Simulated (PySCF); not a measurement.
**Geometry relaxation, with input and output: HF**

The run: geometry relaxation of HF. Method and program: RKS PBE0-D4/def2-TZVP, density fitting (PySCF 2.14.0).

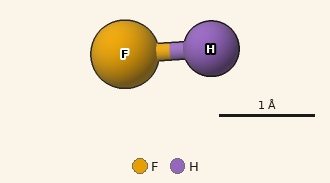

The structure as given in the input (ball-and-stick view, seen at a tilt).

## Input file
```python
import json, numpy as np
from pyscf import gto, scf, dft, mp, cc
EV, BOHR = 27.211386245988, 0.529177210903
mol = gto.M(atom="""
F 0.948375 2.148026 -1.232225
H 0.900311 1.302248 -0.856927
""", basis="def2-tzvp", charge=0, spin=0, max_memory=8670, verbose=0)
def mean_field(mol, dm=None):
    mf = dft.RKS(mol, xc="pbe0").density_fit()
    mf.conv_tol = 1e-9; mf.grids.level = 4
    mf.kernel(dm0=dm)
    if not mf.converged: mf = mf.newton().run(mf.mo_coeff, mf.mo_occ)
    assert mf.converged
    return mf
def d4(mol):
    from pyscf.dispersion.dftd4 import DFTD4Dispersion
    real = gto.M(atom=[(mol.atom_pure_symbol(i), mol.atom_coord(i)) for i in range(2)], unit='B', charge=mol.charge, spin=None, basis='def2-svp', verbose=0)
    r = DFTD4Dispersion(real, xc="pbe0", atm=True).get_dispersion(grad=True); return r["energy"], r["gradient"]
def energy_and_gradient(mol, dm=None):
    mf = mean_field(mol, dm); e, g = d4(mol)
    return mf, (mf.e_tot + e) * EV, (mf.nuc_grad_method().kernel()[:2] + g) * EV / BOHR
out = {}
# rational-function steps on a BFGS-updated Hessian; the first Hessian (eV/A^2) comes from GFN2-xTB
H = np.load("h0.npy"); x = mol.atom_coords(unit="A").ravel(); dm = old = None; trust = 0.2; steps = []
for it in range(90):
    mol.set_geom_(x.reshape(-1, 3), unit="A"); mf, e, g = energy_and_gradient(mol, dm); g = g.ravel(); dm = mf.make_rdm1()
    print(f"relax step {it + 1}: E = {e:.6f} eV, largest force component {abs(g).max():.4f} eV/A", flush=True); steps.append([e, x.reshape(-1, 3).tolist(), (-g).reshape(-1, 3).tolist()])
    if abs(g).max() < 0.008: out['converged'] = True; break
    if old is not None:
        s, z = x - old[0], g - old[1]
        if s @ z > 1e-8: H = H + np.outer(z, z) / (s @ z) - np.outer(H @ s, H @ s) / (s @ H @ s)
        trust = max(0.03, trust / 2) if e > old[2] + 1e-4 else min(0.35, trust * 1.3)
    w, V = np.linalg.eigh(H); w = np.maximum(abs(w), 0.08); f = V.T @ g; M = np.diag(np.append(w, 0.0)); M[-1, :-1] = M[:-1, -1] = f
    dx = V @ (-f / (w - np.linalg.eigvalsh(M)[0])); big = np.linalg.norm(dx.reshape(-1, 3), axis=1).max(); dx *= min(1, trust / big)
    old = (x, g, e); x = x + dx
out.update(energy=e, forces=steps[-1][2], positions=steps[-1][1], steps=steps)
out['s2'] = mf.spin_square()[0]; out['nelec'] = mol.nelec
print(f"Total energy {out['energy']:.6f} eV, <S^2> {out['s2']:.4f}")
json.dump(out, open("out.json", "w"), default=float)
```

Machine: 4 threads of Intel Xeon, 31 GiB of memory available, shared host.

Run as:
```bash
OMP_NUM_THREADS=4 python run.py
```

## The program's output
```
relax step 1: E = -2731.802593 eV, largest force component 0.3529 eV/A
relax step 2: E = -2731.803842 eV, largest force component 0.0457 eV/A
relax step 3: E = -2731.803863 eV, largest force component 0.0011 eV/A
```

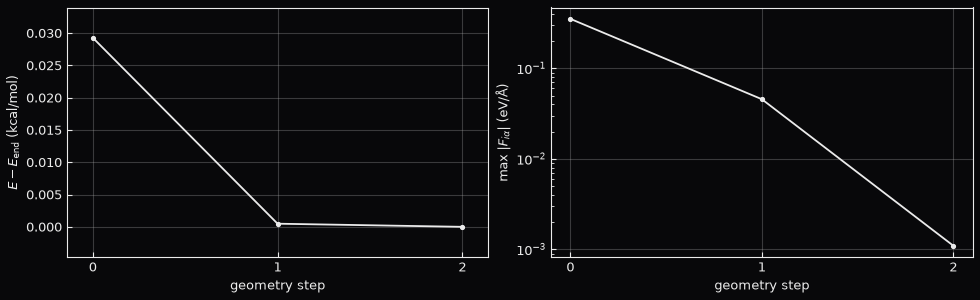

Progress of the relaxation, step by step (the first geometry is step 0 here and step 1 in the log). The energy falls by 0.03 kcal/mol in 2 geometry steps. The largest force component goes from 0.35 to 0.0011 eV/Å. The atoms keep their places after the best rigid fit (all moves are under 0.005 Å). Distances before and after: F1–H2 0.927 → 0.920 Å. (Atoms are counted from 1 in the order of the input.)

```
Total energy -2731.803863 eV, <S^2> 0.0000
```

## Trajectory as extended XYZ (Å, eV, eV/Å), 3 frames, from step=1 to step=3
```
2
Properties=species:S:1:pos:R:3:forces:R:3 step=1 energy=-2731.80259
F     0.9484    2.1480   -1.2322   -0.0201  -0.3528   0.1565
H     0.9003    1.3022   -0.8569    0.0201   0.3529  -0.1566
2
Properties=species:S:1:pos:R:3:forces:R:3 step=2 energy=-2731.80384
F     0.9481    2.1451   -1.2310    0.0026   0.0457  -0.0203
H     0.9004    1.3060   -0.8586   -0.0026  -0.0456   0.0202
2
Properties=species:S:1:pos:R:3:forces:R:3 step=3 energy=-2731.80386
F     0.9480    2.1457   -1.2313   -0.0001  -0.0011   0.0005
H     0.9003    1.3059   -0.8586    0.0001   0.0011  -0.0005
```

## Key numbers

| quantity | value |
| --- | --- |
| outcome | converged |
| total energy | −2731.8039 eV |
| largest force (length of the vector) at the end | 0.001 eV/Å |
| wall time | 2.1 s (CPU time 5.5 s) |
| peak memory | 0.32 GiB |
